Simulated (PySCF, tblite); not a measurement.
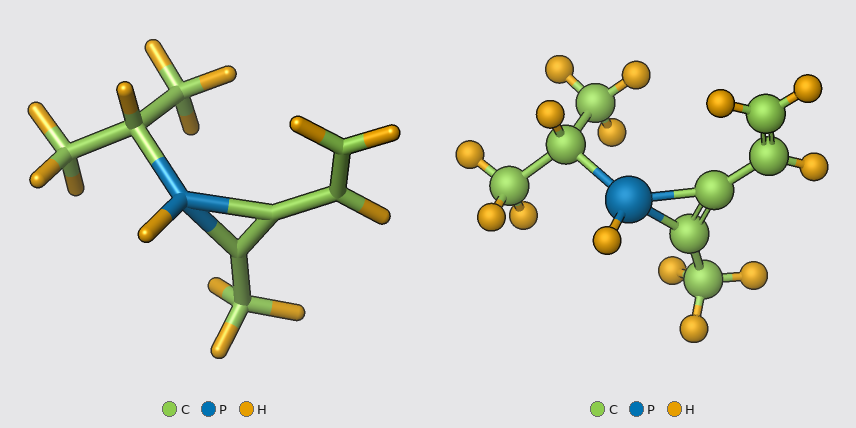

The same structure drawn twice, from different directions.

Charge +1, singlet. The geometry was computed by an optimisation with GFN2-xTB. A GFN2-xTB frequency run at this geometry shows a minimum.

**Which formula does it have?**

C₈H₁₄P⁺, 23 atoms: 8 carbon, 14 hydrogen and 1 phosphorus.

**Name functional groups in it.**

Among them: alkene.

**Count the bonded pairs by element.**

13 C–H, 6 C–C, 3 C–P, 1 P–H.

More results for the same structure follow; atom numbers are the same in all pictures, views and colours differ.

**Shape**

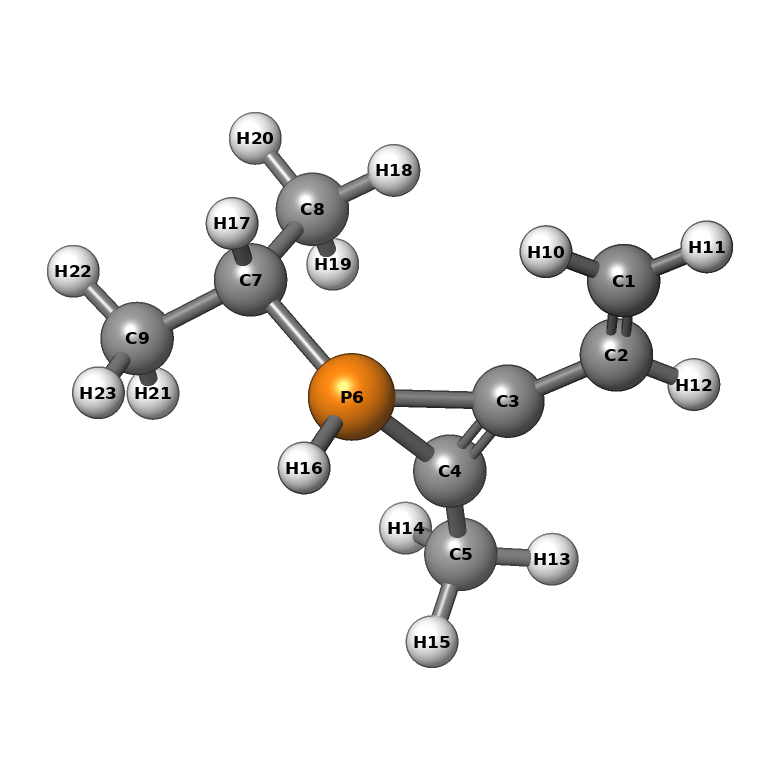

Numbered structure. A GFN2-xTB frequency run at this geometry shows a minimum.

**How are the neighbours of atom 2 arranged?**

C2 has 3 neighbours (C1 at 1.33, C3 at 1.42, H12 at 1.08 Å); the arrangement is trigonal planar.

**What is the geometry at C1?**

C1 has 3 neighbours (C2 at 1.33, H10 at 1.08, H11 at 1.08 Å); the arrangement is trigonal planar.

**What is the geometry at C5?**

C5 has 4 neighbours (C4 at 1.46, H13 at 1.09, H14 at 1.09, H15 at 1.09 Å); the arrangement is tetrahedral.

**How are the neighbours of atom 7 arranged?**

C7 has 4 neighbours (P6 at 1.86, C8 at 1.52, C9 at 1.53, H17 at 1.10 Å); the arrangement is tetrahedral.

**What is the dihedral angle C3–P6–C7–C9?**

141° in size, that is anticlinal.

**NMR shielding**

The questions are on isotropic NMR shieldings of the C atoms. A GFN2-xTB frequency run at this geometry shows a minimum. Level of theory: GIAO PBE0/pcSseg-1 NMR shielding, non-relativistic, gas phase (PySCF 2.14.0).

List the isotropic NMR shieldings of the C atoms.

| atom | σ (ppm) |
| --- | --- |
| C1 | 34.2 |
| C2 | 64.0 |
| C3 | 56.7 |
| C4 | 59.2 |
| C5 | 172.0 |
| C7 | 150.7 |
| C8 | 169.6 |
| C9 | 166.6 |

**Charges**

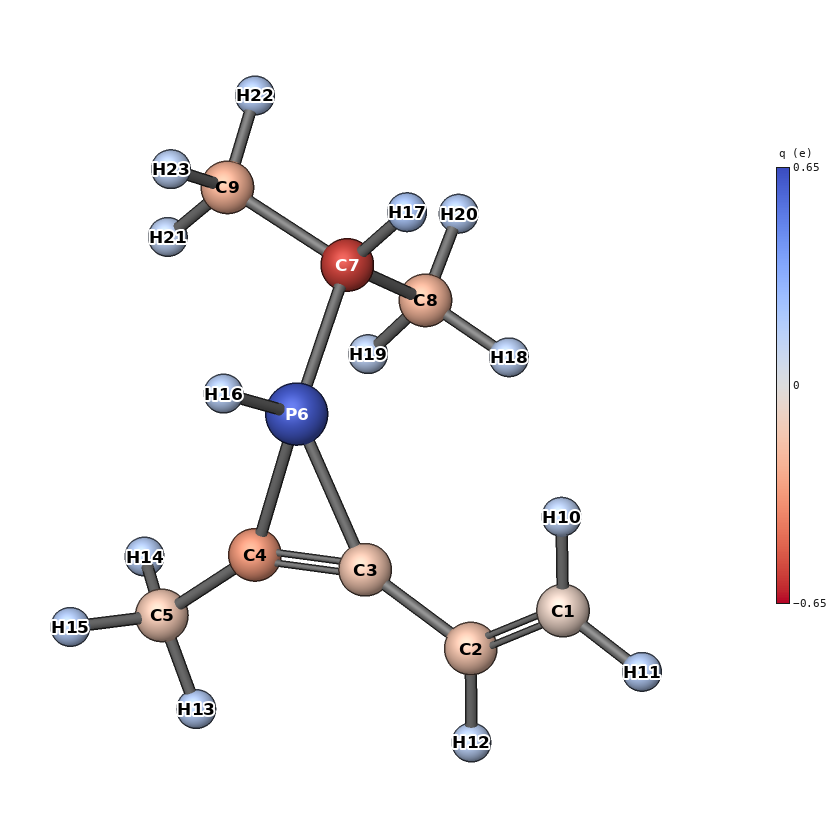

Atoms are coloured by their Mulliken charges. A GFN2-xTB frequency run at this geometry shows a minimum. Properties computed with PBE0/pcSseg-1, gas phase (PySCF 2.14.0).

**Which atom carries the highest charge (most positive or least negative)?**

P6 (0.61 e).

**And the lowest?**

C7 (−0.56 e).

List the Mulliken charges.

```tsv
atom	value (e)
C1	−0.08
C2	−0.16
C3	−0.15
C4	−0.32
C5	−0.14
P6	0.61
C7	−0.56
C8	−0.21
C9	−0.23
H10	0.14
H11	0.17
H12	0.15
H13	0.17
H14	0.17
H15	0.18
H16	0.16
H17	0.20
H18	0.15
H19	0.14
H20	0.17
H21	0.14
H22	0.17
H23	0.15
```

**Ring current**

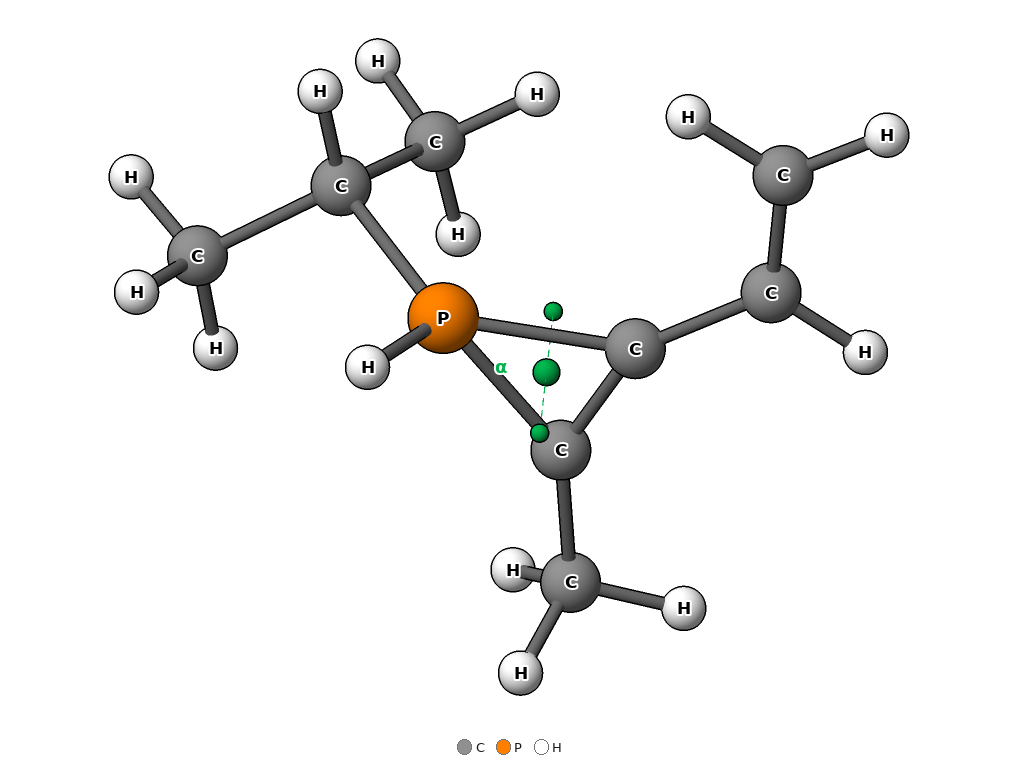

The small points mark where nucleus-independent chemical shifts (NICS) were computed: at the centre of each lettered ring and 1 Å above and below it. A GFN2-xTB frequency run at this geometry shows a minimum. Level of theory: GIAO PBE0/pcSseg-1 NMR shielding, non-relativistic, gas phase (PySCF 2.14.0).

Give NICS(0), NICS(1) and the out-of-plane component NICS(1)zz for each ring (means of the two sides).

```json
{"ring": "α", "members": "C2P", "NICS(0)": "−26.9", "NICS(1)": "−10.7", "NICS(1)zz": "−17.6"}
```

Values in ppm.

Mulliken values depend strongly on the basis set and can even reverse the polarity of a bond. The geometry is semi-empirical. Around P such bond lengths and angles can be off by a tenth of an ångström or more and by several degrees, and values that hang on the shape move with them.

Time and hardware: one of the runs behind this, the PBE0/pcSseg-1 NMR shielding run (23 atoms in its input), needed 2.3 min of wall time on one thread (processor not recorded).
